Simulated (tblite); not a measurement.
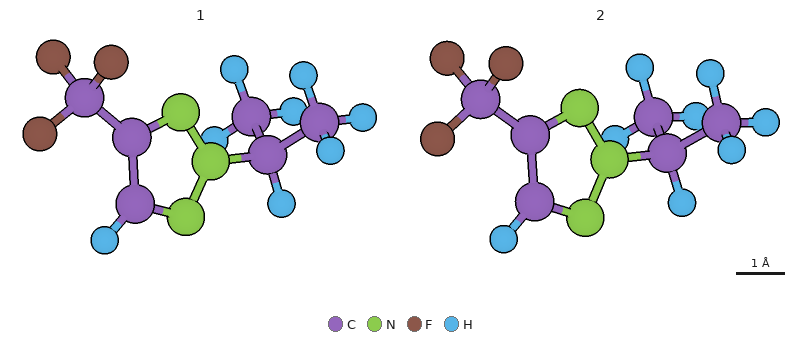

Two geometries of C$_{6}$H$_{8}$F$_{3}$N$_{3}$, drawn at one scale. One is the start of a relaxation, the other its converged end. The picture is a ball-and-stick view, seen from a free direction.

Computed with tblite, GFN2-xTB geometry optimisation, gas phase. 

> Which geometry has the lower energy?

Structure 1 is the relaxed one. Over 51 geometry steps the energy falls by 6.74 kcal/mol. The atom that moves furthest after the best rigid fit is an H atom (0.17 Å). Largest moves by element: H 0.17 Å, F 0.15 Å, C 0.10 Å, N 0.10 Å. Near-neighbour distances that change, for instance: N–N 1.355 → 1.306 Å, C–H 1.095 → 1.069 Å, C–F 1.367 → 1.343 Å, C–N 1.355 → 1.332 Å. Bond angles that change, for instance: N–N–C 101.0° → 105.2°, N–C–C 111.1° → 107.2°, N–C–H 119.6° → 122.8°. The run took 0.41 s on 1 thread of Arm Neoverse V1 (shared host).
